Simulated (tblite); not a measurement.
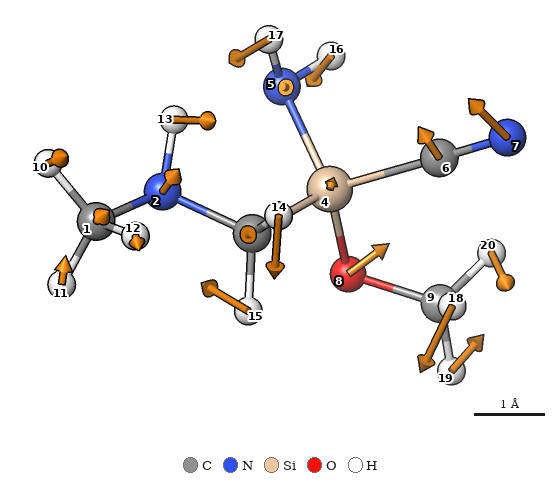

This is a relaxation of C$_{4}$H$_{11}$N$_{3}$OSi. The starting structure is drawn; orange arrows show the displacements, at their true length. The two geometries are superimposed by the best rigid fit.

A ball-and-stick model, seen at a tilt.

Theory: GFN2-xTB geometry optimisation, gas phase in tblite 0.8.0. 

What did the optimiser do to the structure, and how much energy did it gain?

Answer. After 209 geometry steps the energy has fallen by 1.163 eV. The atom that moves furthest after the best rigid fit is an H atom (1.27 Å). By element the largest moves are H 1.27 Å, N 1.02 Å, O 0.76 Å, C 0.65 Å, Si 0.21 Å. Among the contacts that change: N–Si 1.791 → 1.709 Å, O–Si 1.703 → 1.626 Å, H–N 1.057 → 1.004 Å, C–Si 1.839 → 1.886 Å. Among the angles between lasting bonds that change: Si–O–C 105.3° → 130.0°, Si–N–H 107.1° → 118.9°, Si–N–H 109.5° → 120.1°. Among other motions, groups turn about C–Si by about 60°, O–Si by about 40°, C–O by about 25°.

The GFN2-xTB geometry optimisation behind this (20 atoms in its input) took 3.1 s of wall time on one thread of Arm Neoverse N1, with a peak memory of 0.18 GiB. The host was shared with other jobs.
